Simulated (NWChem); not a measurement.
**Single-point calculation of SiH₂**

SiH₂, computed with B97-D/6-311+G**, RKS, dispersion own D2 (NWChem 7.3.0).

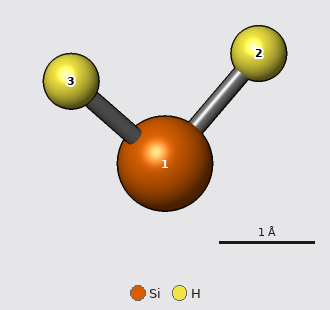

*The structure as given in the input (ball-and-stick view, seen at an oblique angle; atoms are numbered from 1 in the order of the input).*

Bond lengths as drawn: H–Si 1.53 Å.

The input
```
start h2si
memory total 2200 mb
charge 0

geometry noautosym nocenter noautoz
 Si       3.175540       0.618450      -5.118750
 H        4.667730       0.840980      -4.893640
 H        2.839460       1.343220      -3.819260
end

basis spherical bse
 * library 6-311+G**
end

dft
 xc becke97-d
 grid fine
 convergence energy 1e-08
 iterations 100
 mulliken
 print low
end

task dft
```

Machine: 1 thread of Intel Xeon (Sapphire Rapids), 16 GiB of memory available, shared host.

Launch command:
```bash
nwchem h2si.nw > h2si.out
```

What the program printed
```
Northwest Computational Chemistry Package (NWChem) 7.3.0
             --------------------------------------------------------

           Job information
           ---------------

    nwchem branch   = 7.3.0
    use scalapack   = T
    input           = h2si.nw
    prefix          = h2si.
    data base       = ./h2si.db
    status          = startup
    nproc           =        1

           Memory information
           ------------------

    heap     =     72089594 doubles =      550.0 Mbytes
    stack    =     72089599 doubles =      550.0 Mbytes
    global   =    144179200 doubles =     1100.0 Mbytes (distinct from heap & stack)
    total    =    288358393 doubles =     2200.0 Mbytes
    verify   = yes
    hardfail = no

           Directory information
           ---------------------

  0 permanent = .
  0 scratch   = .

                                NWChem Input Module
                                -------------------

 Scaling coordinates for geometry "geometry" by  1.889725989
 (inverse scale =  0.529177249)

                             Geometry "geometry" -> ""
                             -------------------------

 Output coordinates in angstroms (scale by  1.889725989 to convert to a.u.)

  No.       Tag          Charge          X              Y              Z
 ---- ---------------- ---------- -------------- -------------- --------------
    1 Si                  14.0000     3.17554000     0.61845000    -5.11875000
    2 H                    1.0000     4.66773000     0.84098000    -4.89364000
    3 H                    1.0000     2.83946000     1.34322000    -3.81926000

      Atomic Mass
      -----------

      Si                27.976930
      H                  1.007825

 Effective nuclear repulsion energy (a.u.)       9.9562668869

            Nuclear Dipole moment (a.u.)
            ----------------------------
        X                 Y               Z
 ---------------- ---------------- ----------------
    98.1991385651    20.4893540312  -151.8874822225

            XYZ format geometry
            -------------------
     3
 geometry
 Si                    3.17554000     0.61845000    -5.11875000
 H                     4.66773000     0.84098000    -4.89364000
 H                     2.83946000     1.34322000    -3.81926000

 ==============================================================================
                                internuclear distances
 ------------------------------------------------------------------------------
       center one      |      center two      | atomic units |  angstroms
 ------------------------------------------------------------------------------
    2 H                |   1 Si               |     2.88258  |     1.52539
    3 H                |   1 Si               |     2.88263  |     1.52542
 ------------------------------------------------------------------------------
                         number of included internuclear distances:          2
 ==============================================================================

 ==============================================================================
                                 internuclear angles
 ------------------------------------------------------------------------------
        center 1       |       center 2       |       center 3       |  degrees
 ------------------------------------------------------------------------------
    2 H                |   1 Si               |   3 H                |    91.17
 ------------------------------------------------------------------------------
                            number of included internuclear angles:          1
 ==============================================================================

 Summary of "ao basis" -> "" (spherical)
 ------------------------------------------------------------------------------
       Tag                 Description            Shells   Functions and Types
 ---------------- ------------------------------  ------  ---------------------
 *                         6-311+G**                  on all atoms

                                 NWChem DFT Module
                                 -----------------

                      Basis "ao basis" -> "ao basis" (spherical)
                      -----
  [basis functions not shown]

 Summary of "ao basis" -> "ao basis" (spherical)
 ------------------------------------------------------------------------------
       Tag                 Description            Shells   Functions and Types
 ---------------- ------------------------------  ------  ---------------------
 Si                        6-311+G**                14       30   7s6p1d
 H                         6-311+G**                 4        6   3s1p

  Caching 1-el integrals
   Time after variat. SCF:      0.1

     ---------------------------------------------
      Total Density - Mulliken Population Analysis
     ---------------------------------------------

    Atom       Charge   Shell Charges
 -----------   ------   -------------------------------------------------------
    1 Si  14    13.59   0.79  1.18  0.98  1.01  0.97  0.88  1.94  3.95  0.41  1.00  0.35  0.02  0.06  0.05
    2 H    1     1.21   0.23  0.61  0.35  0.01
    3 H    1     1.21   0.23  0.61  0.35  0.01
   Time prior to 1st pass:      0.1

           Memory utilization after 1st SCF pass:
           Heap Space remaining (MW):       37.70            37697082
          Stack Space remaining (MW):       72.09            72089228

   convergence    iter        energy       DeltaE   RMS-Dens  Diis-err    time
 ---------------- ----- ----------------- --------- --------- ---------  ------
 d= 0,ls=0.0,diis     1   -290.5974381155 -3.01D+02  7.70D-03  5.42D-01     0.3
 d= 0,ls=0.0,diis     2   -290.6078617556 -1.04D-02  7.77D-03  3.30D-02     0.5
 d= 0,ls=0.0,diis     3   -290.6100980700 -2.24D-03  3.31D-03  1.65D-02     0.8
 d= 0,ls=0.0,diis     4   -290.6120579395 -1.96D-03  2.51D-04  5.85D-05     1.0
 d= 0,ls=0.0,diis     5   -290.6120722316 -1.43D-05  5.21D-05  1.37D-06     1.2
 d= 0,ls=0.0,diis     6   -290.6120725722 -3.41D-07  5.58D-06  2.90D-08     1.4
 d= 0,ls=0.0,diis     7   -290.6120725784 -6.13D-09  2.15D-07  8.10D-11     1.7

         Total DFT energy =     -290.612072578380
      One electron energy =     -422.010148149979
           Coulomb energy =      143.033618142920
    Exchange-Corr. energy =      -21.591264624947
 Nuclear repulsion energy =        9.956266886887

    Dispersion correction =       -0.000544833262

 Numeric. integr. density =       16.000000704900

     Total iterative time =      1.6s

     ---------------------------------------------
      Total Density - Mulliken Population Analysis
     ---------------------------------------------

    Atom       Charge   Shell Charges
 -----------   ------   -------------------------------------------------------
    1 Si  14    13.73   0.79  1.18  0.96  1.02  1.01  0.87  1.98  3.90  0.53  1.10  0.26  0.03  0.05  0.06
    2 H    1     1.14   0.25  0.59  0.28  0.01
    3 H    1     1.14   0.25  0.59  0.28  0.01

     -------------------------------------------
      Total Density - Lowdin Population Analysis
     -------------------------------------------

    Atom       Charge   Shell Charges
 -----------   ------   -------------------------------------------------------
    1 Si  14    13.75   0.90  1.08  0.96  1.02  0.79  0.67  2.16  3.51  0.73  1.01  0.53  0.15  0.16  0.07
    2 H    1     1.13   0.26  0.52  0.31  0.03
    3 H    1     1.13   0.26  0.52  0.31  0.03

 Task  times  cpu:        1.6s     wall:        1.6s
 Total times  cpu:        1.7s     wall:        1.7s
```

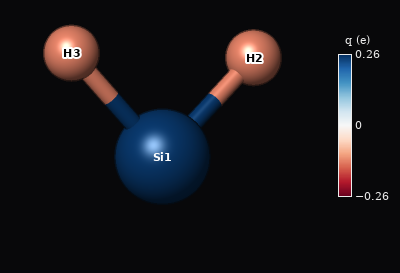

*Löwdin charges, as the colour of each atom (ball-and-stick view, seen at an oblique angle; atoms are numbered from 1 in the order of the input).*

By element: Si +0.25 and H −0.13 e.

Results in brief

- outcome: converged
- total energy: −290.612073 hartree
- dispersion energy: −0.000545 hartree
- wall time: 2.5 s
- peak memory: 0.11 GiB
